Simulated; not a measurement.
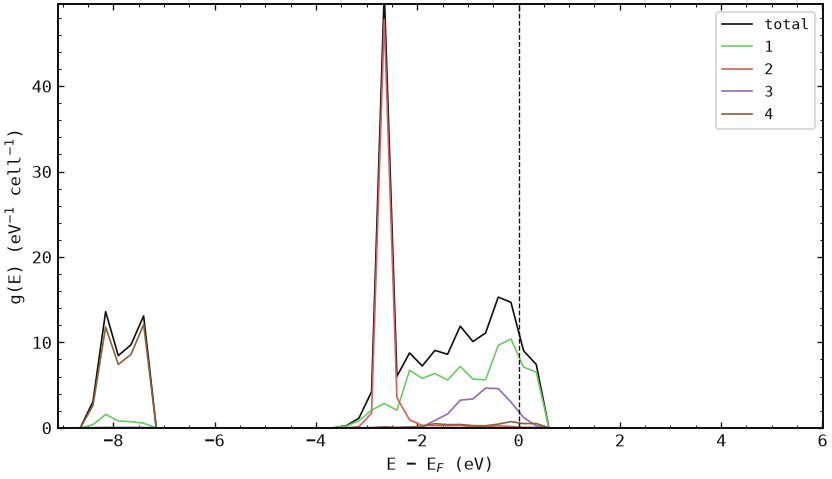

Density of states. Energies are counted from the Fermi level. The partial curves are projected on Löwdin-orthogonalised atomic shells.

System: Rb$_{2}$LuBrO$_{4}$, space group P1 (No. 1), 8 atoms in the cell, a structure borrowed from another compound; a = 4.01 Å, b = 4.12 Å, c = 9.24 Å, α = 90.07°, β = 91.33°, γ = 89.56°.

DFT with r2SCAN, PAW plane waves, no spin polarisation, 5×5×2 k mesh.

> Assign each number in the legend. The candidates: Br 4p, Lu 4f, O 2p, Rb 4p.

1 is O 2p; 2 is Lu 4f; 3 is Br 4p; 4 is Rb 4p.

> Metal or insulator, and how many states lie at the Fermi level?

It is a metal. The density of states at the Fermi level is about 12 per eV and cell (mean within 0.25 eV), or 1.5 per atom.

The structure was built from a prototype or by substitution, so it need not be a known phase. The atoms aren't at rest in this cell (largest force 3.2 eV/Å), so the relaxed material can differ. Spin-orbit coupling is left out, which matters for Lu. The run has no spin polarisation, and a density of states this high at the Fermi level may favour a magnetic state.

Run time: the run behind this (8 atoms in its input) took 84 s of wall time on one thread (processor not recorded). The program was a development build.
